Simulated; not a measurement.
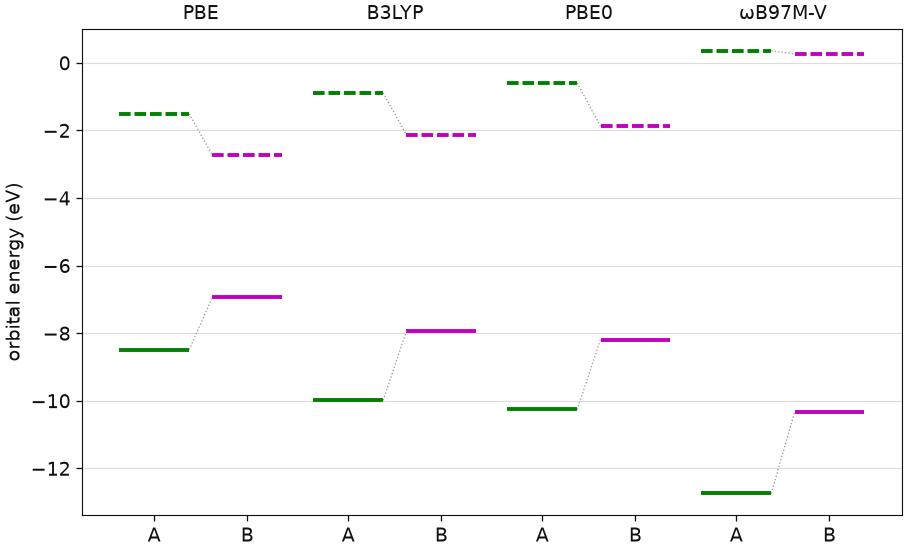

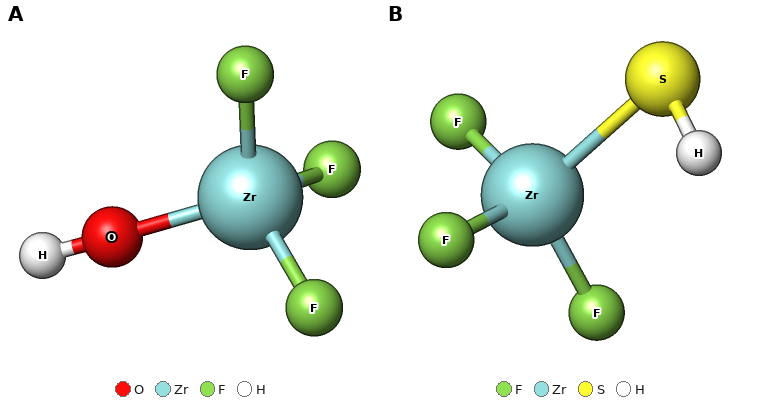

One change: A, ZrHOF₃ (SMILES [OH][Zr]([F])([F])[F]), becomes B, ZrHSF₃ (SMILES [F][Zr]([F])([F])[SH]). OH on Zr is replaced by SH. HOMO (solid) and LUMO (dashed) computed in def2-TZVPP at PBE0-D4/def2-TZVP geometries, both minima by their frequencies, gas phase. Empty levels above zero depend strongly on the basis.

**What does the change do to HOMO and LUMO?**

PBE: the HOMO rises by 1.55 eV, the LUMO falls by 1.23 eV, and the separation goes from 6.98 to 4.20 eV. B3LYP: the HOMO rises by 2.05 eV, the LUMO falls by 1.24 eV, and the separation goes from 9.09 to 5.81 eV. PBE0: the HOMO rises by 2.07 eV, the LUMO falls by 1.29 eV, and the separation goes from 9.66 to 6.31 eV. ωB97M-V: the HOMO rises by 2.41 eV, the LUMO falls by 0.08 eV, and the separation goes from 13.09 to 10.60 eV.

**Do the functionals agree on the effect?**

They agree on the direction for both levels; the HOMO shift lies between 1.55 and 2.41 eV and the LUMO shift between −1.29 and −0.08 eV, while the separations themselves differ by up to 6.4 eV between functionals.

Caveats: core potentials past krypton.
